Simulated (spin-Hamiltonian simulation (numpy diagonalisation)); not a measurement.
# EPR spectrum of Mn²⁺

A spin Hamiltonian for Mn²⁺, solved numerically at 9.3 GHz and averaged over a powder, gives this EPR spectrum. It is a simulation with set parameters, not a fit to a sample.

Parameters: spin S = 5/2; g = 2.0119; D = −114 MHz; E = −8.62 MHz; a cubic term a = 35.8 MHz; A(⁵⁵Mn) = −213 MHz; one neighbouring P atom with an isotropic coupling of 28.6 MHz and a dipolar one of 0.410 MHz to ³¹P; line width 1.5 mT from peak to peak.

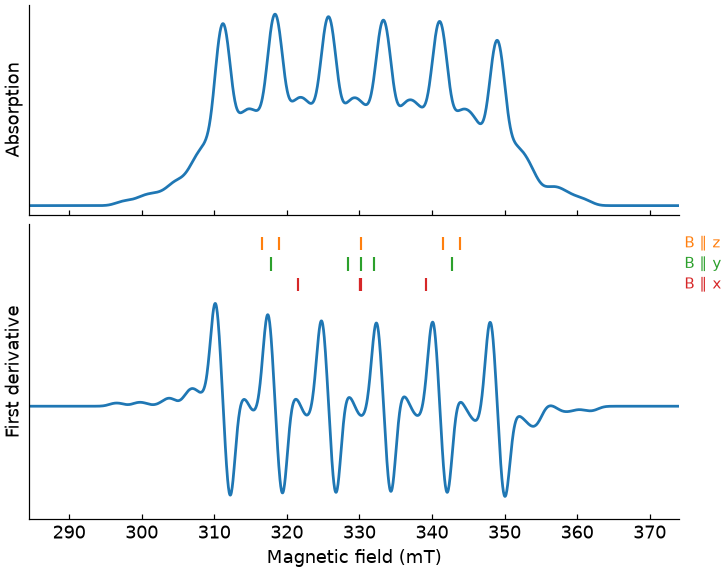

The marks above the curve show where single crystallites absorb with the field along the named axis, hyperfine splitting left out, without the splitting by neighbouring nuclei. The ⁵⁵Mn nucleus (spin 5/2) splits each transition into 6 lines about 7.6 mT apart.
